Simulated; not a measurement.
# TiCo: further runs on a relaxed guess

This session takes a relaxed cell of TiCo and sets out to compute bands, density of states and charges.

Program: an electronic-structure code. Level of theory: DFT PBE, scalar-relativistic, plane waves, PAW. These are calculated values, not measurements.

2 further runs of the same task are left out: 1 that didn't finish, 1 set aside as unsound or not needed.

### Step 1. The system as given

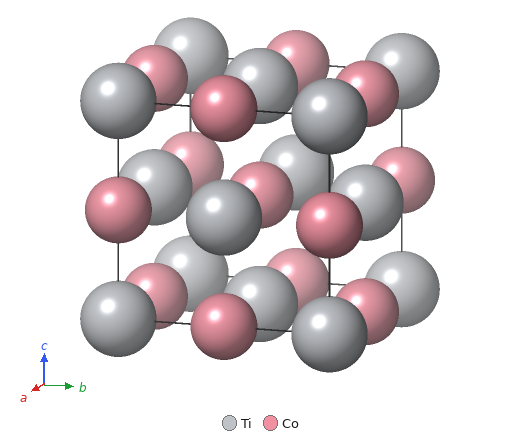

Start, viewed slightly off an axis; titanium light grey, cobalt pink. Atoms on the faces are drawn again on the opposite ones. The cell drawn here is the conventional one.

Coordinates:

```xyz
2
Lattice="0.0000 2.4261 2.4261 2.4261 0.0000 2.4261 2.4261 2.4261 0.0000" Properties=species:S:1:pos:R:3 pbc="T T T"
Ti    0.0000    0.0000    0.0000
Co    2.4261    2.4261    2.4261
```

It is the end of an earlier relaxation with the same method, from a database cell with other species swapped in; it needn't be the stable form of this composition. At a tolerance of 0.05 Å it has space group Fm-3m (No. 225); it has 14.28 Å³/atom, an uncorrected energy of +0.08 eV/atom over the elements.

### Step 2. Bands, states and charges

Input file input.yaml:

```yaml
crystal:
  lattice:
    - [0.0, 2.426055581, 2.426055581]
    - [2.426055581, 0.0, 2.426055581]
    - [2.426055581, 2.426055581, 0.0]
  atoms:
    - { symbol: Ti, position: [0.0, 0.0, 0.0] }
    - { symbol: Co, position: [0.5, 0.5, 0.5] }
basis:
  ecutwfc: 420
kpoints:
  mp_grid: { grid: [20, 20, 20] }
  band_path:
    path:
      - [[0.0, 0.0, 0.0], [0.5, 0.0, 0.5], [0.625, 0.25, 0.625]]
      - [[0.375, 0.375, 0.75], [0.0, 0.0, 0.0], [0.5, 0.5, 0.5], [0.5, 0.25, 0.75], [0.5, 0.0, 0.5]]
    npoints: 14
hamiltonian:
  xc: pbe
scf:
  occupations: { method: gaussian, width: 0.1 }
  n_extra_bands: 6
output:
  forces: true
  stress: true
  eigenvalues: true
  populations: true
  dos: { projected: true, de: 0.02, nscf_kmesh: { grid: [24, 24, 24] } }
  bader: true
  write_density: true
  write_potential: true
  elf: true
  volumetric_format: npy
```

On the command line:

```bash
$ dft run input.yaml --threads 1 --pin off --max-ram 2560MiB --backend cpu --events-out ev --progress --plain --runs-dir out
```

What it wrote:

```text
Warning: RAYON_NUM_THREADS=1 ignored (pool sized by the plan → 1); use --threads N
scf.n_extra_bands = 6 over 15 filled bands (N_el = 29.0): the run solves 21 bands
Engine: dft, x86_64-unknown-linux-gnu
Pseudopotentials: kind: paw
Pseudopotential: Ti, paw, valence charge 12, recommended cutoff 420 eV (normal), Ti.paw
Pseudopotential: Co, paw, valence charge 17, recommended cutoff 420 eV (normal), Co.paw
Functional definition: PBE
  parameter kappa = 0.804
  parameter beta = 0.06672455060314922
  exchange = pbe_x(kappa = kappa, mu = beta*pi^2/3)
  correlation = pbe_c(beta = beta)
Crystal: 2 atoms, lattice volume = 28.558 Å³
Basis set: ecut = 420 eV, 537 PW (Γ), exchange–correlation on 48×48×48 points (8 copies of the dense FFT grid, shifted against one another)
Bands: 21, of which v1, the nominal top of the filled ones, is band 15 counted from 1 (14 counted from 0)
Symmetry: 48 space group operations
Space group: Fm-3m (ITA 225), of the structure as read, at distance tolerance 3.1e-5 Å
k-points: 256 of 8000
Non-local potential: Ti, projectors of the file, l = 0: 3, l = 1: 2, l = 2: 3, l = 3: 1
Non-local potential: Co, projectors of the file, l = 0: 3, l = 1: 2, l = 2: 3, l = 3: 1
PAW form: soft (Blöchl's): semilocal exchange-correlation on the pseudo side does not see the compensation charge
PAW one-centre angular grid: Ti, 590 points (default); XC on 64 Gauss nodes
PAW one-centre angular grid: Co, 590 points (default); XC on 64 Gauss nodes
Initial density: superposition of atomic densities (neutral atoms: chi_scale 0, normalization atom), corrected by the library's trained network
Initial wavefunctions: pseudopotential atomic-orbital guess
Functional: x = pbe(κ = 0.804, μ = 0.2195149727645171), c = pbe(β = 0.06672455060314922)
SCF iter   1: F=—  HF=-7625.663904 eV  |F-HF|=—  |Δ(HF+E_count)|=         —  Δρ=7.17e-3  dr2=1.18e-2  ethr=1.77e-3  ⟨swp⟩=4.0  Hψ=20408  notcnv=0
preconditioner: auto → Kerker (q_TF=auto, 2.735 Å⁻¹)  [metal: Δε(μ)=0.009 eV  Ē_g=5.490 eV  σ=0.100 eV  W_gap=0.05  n_scr=14 (ndim 8)  ℏωp=25.1 eV  f_vac=0.000  D(μ)=1.25/eV (n_scr^D=14)]
SCF iter   2: F=—  HF=-7625.663467 eV  |F-HF|=—  |Δ(HF+E_count)|=   4.37e-4  Δρ=3.51e-3  dr2=3.13e-3  ethr=4.07e-5  ⟨swp⟩=1.0  Hψ=7424  notcnv=0
SCF iter   3: F=—  HF=-7625.663206 eV  |F-HF|=—  |Δ(HF+E_count)|=   2.61e-4  Δρ=5.37e-4  dr2=7.26e-5  ethr=1.08e-5  ⟨swp⟩=1.2  Hψ=5041  notcnv=0
SCF iter   4: F=—  HF=-7625.663199 eV  |F-HF|=—  |Δ(HF+E_count)|=   7.71e-6  Δρ=1.74e-4  dr2=7.62e-6  ethr=2.50e-7  ⟨swp⟩=2.2  Hψ=6494  notcnv=0
SCF iter   5: F=—  HF=-7625.663198 eV  |F-HF|=—  |Δ(HF+E_count)|=   3.64e-7  Δρ=3.62e-5  dr2=2.94e-7  ethr=2.63e-8  ⟨swp⟩=2.2  Hψ=6654  notcnv=0
SCF iter   6: F=-7625.663198 eV  HF=-7625.663198 eV  |F-HF|=2.38e-8  |Δ(HF+E_count)|=   1.65e-8  Δρ=1.05e-5  dr2=3.45e-8  ethr=3.45e-10  ⟨swp⟩=10.3  Hψ=33988  notcnv=0
SCF 1 converged in 6 iterations: F = -7625.663198 eV  dr2 = 3.45e-8
NSCF: frozen V_eff on 86 k-points
NSCF: frozen V_eff on 413 k-points
SCF converged after 6 iterations
Free energy (F): -7625.663198 eV
Harris-Foulkes:  -7625.663198 eV  (|F-HF|=2.38e-8)
Internal energy: -7625.656863 eV  (E = F + TS)
E sigma→0 (E₀):  -7625.660031 eV
Entropy (-TS):   -0.006335 eV (-3.168 meV/atom)
Fermi energy:    15.009919 eV
--- Per-component energies (eV) ---
  E_band       = -439.382535
  E_kinetic    = 733.728211
  E_local      = -4148.019316  (includes V_loc(G=0)·N_el)
  E_nonlocal   = 465.553761
  E_hartree    = 1754.102393
  E_xc         = -257.198255
  E_vxc        = -328.094663  (∫ρ·V_xc dr)
  E_paw        = -2568.272819  (= ΣΔE_a)
  E_vpaw       = -670.753560  (= ΣTr[D̂ρ^β])
  E_aug_tail   = 0.000235  (compensation charges beyond the density's cutoff)
  E_ewald      = -3605.551073
  E_smearing   = -0.006335  (= −TS)
  E_closure    = 0.000000  (closes the sum)
  Σ components = -7625.663198   (vs F -7625.663198, Δ=0.00e0)
--- Forces (eV/Å), atoms counted from 1 ---
  atom   1  Ti    -0.00000000     0.00000000    -0.00000000
  atom   2  Co     0.00000000    -0.00000000     0.00000000
  max |Σ_I F_I| component: 5.20e-29 eV/Å
--- Stress (GPa, compression-positive) ---
        0.006116       0.000000      -0.000000
        0.000000       0.006116       0.000000
       -0.000000       0.000000       0.006116
  P = ⅓ Tr σ = 0.0061 GPa (0.061 kbar)
--- Band table (eV; the first three rows and the last of 256) ---
  k-point 0: bands = ["-79.5061", "-42.8344", "-42.8344", "-42.8344", "-41.8011", "-18.0082", "-18.0082", "-18.0082", "8.0363", "12.2611", "12.2611", "12.4791", "12.4791", "12.4791", "17.3753", "17.3753", "17.3753", "18.5911", "18.5911", "25.9282", "26.7394"]
  k-point 1: bands = ["-79.5061", "-42.8356", "-42.8344", "-42.8344", "-41.7996", "-18.0119", "-18.0090", "-18.0090", "8.0924", "12.2825", "12.2825", "12.4729", "12.5042", "12.5042", "17.3357", "17.3602", "17.3602", "18.5241", "18.5241", "25.9557", "26.4728"]
  k-point 2: bands = ["-79.5060", "-42.8392", "-42.8345", "-42.8345", "-41.7951", "-18.0228", "-18.0113", "-18.0113", "8.2590", "12.3462", "12.3462", "12.4558", "12.5785", "12.5785", "17.2205", "17.3116", "17.3116", "18.3368", "18.3368", "25.5222", "26.3189"]
  k-point 255: bands = ["-79.5053", "-42.8510", "-42.8405", "-42.8405", "-41.7655", "-18.0972", "-18.0972", "-18.0728", "12.2411", "12.2411", "12.7739", "12.9117", "13.9255", "14.3072", "15.5203", "16.0934", "16.0934", "17.4070", "18.9498", "18.9498", "21.3462"]
--- Löwdin populations: 2 sites ---
  site symbol       q [e]
     0     Ti     11.7745
     1     Co     16.9401
  spilling = 0.009841 (of n_electrons = 29.000000)
--- Bader charges: 2 sites ---
  site symbol  charge [e]  shift [e]
     0     Ti      1.1495     0.0019
     1     Co     -1.1495     0.0019
  estimated error of the sums over rays = 7.0e-4 e
```

Wall time 34 s (1 thread of Intel Xeon at 2.70GHz, shared host); peak memory 0.47 GiB.

By site:

```
atom  Löwdin electrons  Bader charge (e)  Bader volume (Å³)
 Ti1             11.77             +1.15               10.9
 Co2             16.94             -1.15               17.7
```

The Löwdin counts miss 0.29 of the 29 electrons, which the atomic orbitals do not span, so they are no charges.

bands.tsv at the labelled points (eV, zero at the Fermi level; the bands nearest the Fermi level):

```
point  band 11  band 12  band 13  band 14  band 15  band 16  band 17  band 18
    Γ    -2.75    -2.53    -2.53    -2.53     2.37     2.37     2.37     3.58
    X    -2.19    -1.73    -0.71    -0.71    -0.54     2.16     2.41     2.41
    U    -1.96    -1.96    -1.75    -0.88     0.46     1.24     1.68     2.24
    K    -1.96    -1.96    -1.75    -0.88     0.46     1.24     1.68     2.24
    Γ    -2.75    -2.53    -2.53    -2.53     2.37     2.37     2.37     3.58
    L    -1.46    -1.46    -0.85    -0.85     0.00     0.00     0.37     2.05
    W    -2.24    -2.10    -1.08    -0.70     0.51     1.08     1.08     2.40
    X    -2.19    -1.73    -0.71    -0.71    -0.54     2.16     2.41     2.41
```

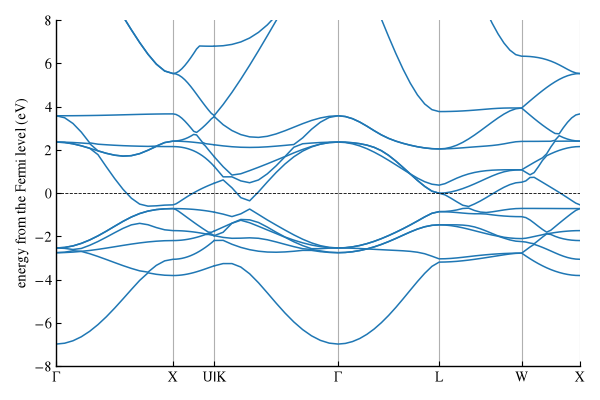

Bands along the path. Deeper bands lie below the window drawn.

States per cell in windows of 1 eV, from dos.tsv and pdos.tsv (zero at the Fermi level):

```csv
from,to,total,Ti 4s,Ti 3d,Co 4s,Co 3d
-7,-6,0.10,0.06,0.00,0.03,0.00
-6,-5,0.23,0.12,0.01,0.08,0.00
-5,-4,0.39,0.17,0.03,0.14,0.02
-4,-3,1.72,0.21,0.50,0.28,0.68
-3,-2,3.28,0.11,0.98,0.11,1.99
-2,-1,4.78,0.05,0.80,0.09,3.72
-1,0,2.50,0.10,0.60,0.08,1.63
0,1,1.83,0.05,1.10,0.08,0.47
1,2,2.77,0.01,1.81,0.09,0.74
2,3,3.64,0.07,2.98,0.08,0.44
3,4,0.99,0.12,0.55,0.05,0.12
4,5,0.68,0.19,0.17,0.06,0.01
```

The solved bands begin to run out at 5.5 eV, so nothing above is shown.

Below -7 eV lie 16 or so more states.

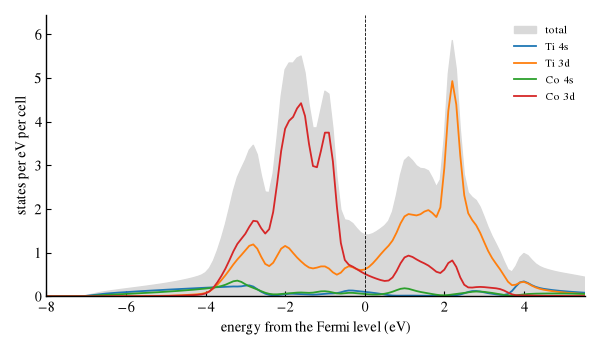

Total and projected density of states, smoothed over about 0.40 eV.

The maps below are laid out on this run's own conventional cell (a, b, c = 4.852, 4.852, 4.852 Å).

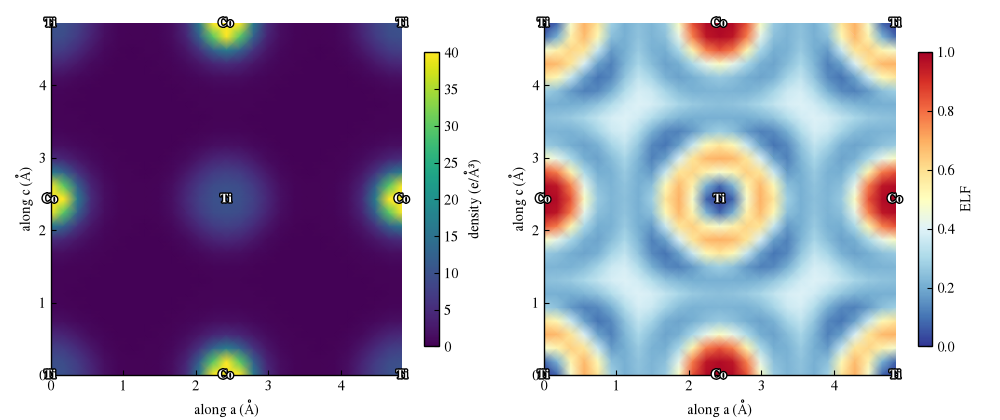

Density (left) and ELF (right) in a lattice plane of the grid's cell (edges 4.85 and 4.85 Å, at 0.000 of the third edge), which holds Ti and Co. Only atoms in the plane are labelled; the density scale stops at 40.07 e/Å³. Both are smooth fields of the valence electrons: close to the nuclei they are not physical.

### Step 3. Summary of results

| quantity | value |
| --- | --- |
| gap | none (metal) |
| states at the Fermi level | 1.32 per eV per cell |
| Bader charges | Ti +1.15, Co -1.15 e |

In words: Bands cross the Fermi level: a metal at this level of theory. Of the projected weight within 0.25 eV of the Fermi level, the largest part is Ti 3d (48 %) and Co 3d (40 %). Charge transfer between the atoms is strong (Bader charges up to 1.1 e). Spin polarisation is off in the runs that give these values; a magnetic solution could lie lower.
